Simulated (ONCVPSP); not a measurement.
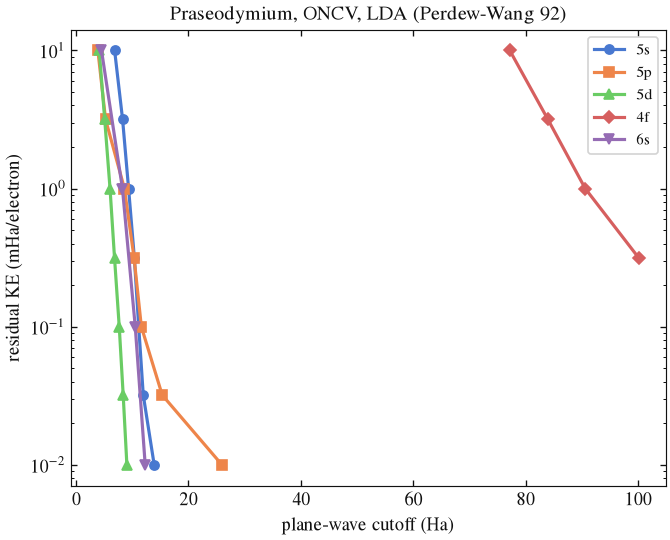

Residual kinetic energy of the pseudo-waves (the first of each channel, and further valence shells) beyond the plane-wave cutoff, as the generator prints it.

Input of ONCVPSP 4.0.1:

```
# ATOM AND REFERENCE CONFIGURATION
# atsym  z   nc   nv     iexc    psfile
  Pr 59.00    9    5  -001012      upf
#
#   n    l    f
    1    0    2.00
    2    0    2.00
    2    1    6.00
    3    0    2.00
    3    1    6.00
    3    2   10.00
    4    0    2.00
    4    1    6.00
    4    2   10.00
    4    3    3.00
    5    0    2.00
    5    1    6.00
    5    2    0.50
    6    0    1.50
#
# PSEUDOPOTENTIAL AND OPTIMIZATION
# lmax
    3
#
#   l,   rc,      ep,       ncon, nbas, qcut
    0    2.15    0.00    3    8    5.10
    1    2.25    0.00    4    7    5.00
    2    3.45    0.00    4    9    5.10
    3    1.20    0.00    4    8   15.40
#
# LOCAL POTENTIAL
# lloc, lpopt,  rc(5),   dvloc0
    4    5    0.95    3.00
#
# VANDERBILT-KLEINMAN-BYLANDER PROJECTORs
# l, nproj, debl
    0    2    3.10
    1    1    0.70
    2    2    2.50
    3    2    0.40
#
# MODEL CORE CHARGE
# icmod, fcfact, rcfact
    0    0.00    0.00
#
# LOG DERIVATIVE ANALYSIS
# epsh1, epsh2, depsh
   -3.00    5.00    0.02
#
# OUTPUT GRID
# rlmax, drl
    6.00    0.01
#
# TEST CONFIGURATIONS
# ncnf
    4
# nvcnf
#   n    l    f
    5
    4    3    3.00
    5    0    2.00
    5    1    6.00
    5    2    0.00
    6    0    2.00
#
    5
    4    3    3.00
    5    0    2.00
    5    1    6.00
    5    2    0.00
    6    0    1.00
#
    5
    4    3    3.00
    5    0    2.00
    5    1    6.00
    5    2    0.00
    6    0    0.00
#
    5
    4    3    3.00
    5    0    2.00
    5    1    6.00
    5    2    0.00
    6    0    1.50
#
```

Command:
```bash
oncvpsp.x < Pr.dat > Pr.out
```

Functional and relativity: LDA (Perdew-Wang 92), scalar-relativistic.

### Which cutoffs does the potential need for its occupied states?

91 Ha for 1 mHa and more than the generator's table reaches for 0.1 mHa per electron. The first is set by 4f.

### Which wave is the hardest at 1 mHa per electron, and which settings govern it?

4f, with rc = 1.20 bohr and qcut = 15.4 1/bohr. The optimisation minimises, but can't always remove, the kinetic energy above qcut²/2 = 118.6 Ha, and a larger rc would as a rule soften the wave at some cost in transferability.

### At which cutoff does each wave reach 1 mHa per electron?

4f: 91 Ha; 5s: 9.4 Ha; 5p: 8.6 Ha; 6s: 8.3 Ha; 5d: 6.1 Ha.

The potential isn't sound: its ghost test gives GHOST(-) flagged for s at -201.7 eV, p at -58.3 eV; GHOST(+) flagged for d at 153.0 eV.

The ONCVPSP run behind this needed 3.8 s (wall time) on one thread (processor not recorded).
